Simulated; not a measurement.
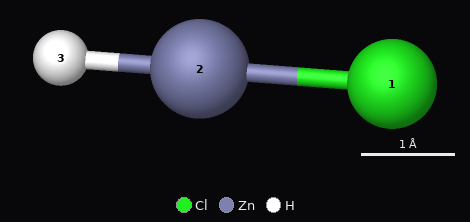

**Figure 1.** The input geometry (ball-and-stick view, seen at a tilt; atoms are numbered from 1 in the order of the input). Sticks mark near contacts. Bond lengths as drawn: Cl–Zn 2.10 Å and H–Zn 1.52 Å.

# Single-point calculation, with input and output: ZnHCl

System: ZnHCl, SMILES [Cl][ZnH].
Method: HF/STO-3G, RHF.

The geometry comes from this level: PBE0-D4/def2-TZVP.

Input:
```yaml
crystal:
  periodic: [false, false, false]
  atoms:
    - {symbol: Cl, position_ang: [1.621600, -0.593300, 0.815700]}
    - {symbol: Zn, position_ang: [-0.168900, 0.036300, -0.087800]}
    - {symbol: H, position_ang: [-1.463600, 0.492300, -0.741100]}
basis:
  gaussian:
    orbitals: STO-3G
hamiltonian:
  xc: hf
accuracy: high
magnetization:
  spin_polarized: false
  initial_magnetization: 0
```

Launched with:
```bash
dft run input.yaml --threads 1 --pin off --max-ram 2610MiB --events-out events.jsonl --progress --plain --runs-dir runs
```

The program's output:
```
Functional definition: HF
  name "HF"
  exchange = exact_x
  correlation = 0
404 factors; integrals over basis functions are off by at most 9.7e-9 eV
mean field evaluation 1: about -60012.0158 eV, gradient 1.3e2 eV
mean field evaluation 2: about -60015.6416 eV, gradient 1.3e2 eV
mean field evaluation 4: about -60176.9380 eV, gradient 6.1e1 eV
mean field evaluation 8: about -60198.9989 eV, gradient 2.6e1 eV
mean field evaluation 16: about -60203.0755 eV, gradient 1.9e-2 eV
mean field evaluation 32: about -60165.1701 eV, gradient 4.7e1 eV
mean field evaluation 64: about -60198.0783 eV, gradient 1.8e0 eV
mean field evaluation 96: about -60181.7025 eV, gradient 1.0e1 eV
mean field evaluation 128: about -60203.0636 eV, gradient 1.2e0 eV
mean field -60203.07548080 eV, -2212.4222168094 hartree, gradient 2.9e-8 eV, S^2 0.000000; 1 other end points of the search recorded, 0 dependent functions left out
reference -60203.07548080 eV, -2212.4222168094 hartree; 24, 24 occupied and 4, 4 virtual orbitals, 404 factors
Total energy: -60203.07548080 eV, -2212.4222168094 hartree
```

Summary:

| quantity | value |
| --- | --- |
| outcome | converged |
| total energy | −2212.422217 hartree |
| basis functions | 28 |
| SCF solution under orbital rotations | stable |
| hardware | 1 thread of Arm Neoverse V1, 24 GiB of memory available, shared host |
| peak memory | 0.081 GiB |

The run behind this (3 atoms in its input) needed 0.38 s on one thread of Arm Neoverse V1. The machine was shared with other jobs. The program was a development build.
